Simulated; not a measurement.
# Layer-resolved density of states of Ca/Nb(110)

The density of states of Ca/Nb(110), projected onto the atoms of each layer (PBE, 6 × 6 k-points in the plane). Symbols along the top name the layers, the dashed line is the Fermi level. The brightest or darkest 1 % of values share one colour.

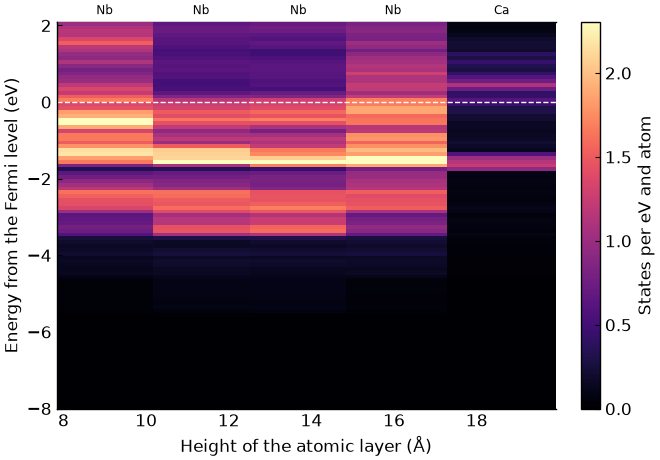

The filled Ca states in this window gather around −1.4 eV: 68 % of them lie within 0.75 eV of it. Within 1 eV of the Fermi level the Nb layer at 9.0 Å has the most states, 1.49 per eV and atom, and the Ca layer at 18.6 Å (one atom a cell, where full layers have four) the fewest, 0.39. There is one Ca atom to 30.8 Å² of surface. Ca sits on the upper face alone, in hollows; whether it would rather sit elsewhere isn't told here. The lower face is bare. Only some of the empty bands were computed, so the map stops below the last of them and may lack states near its top.

Run time: 8.3 min on 4 threads of Arm Neoverse V1, shared host (relaxation of atoms and DOS, PBE, CaNb16, 17 atoms, k-mesh 6×6×1, cutoff 420 eV).
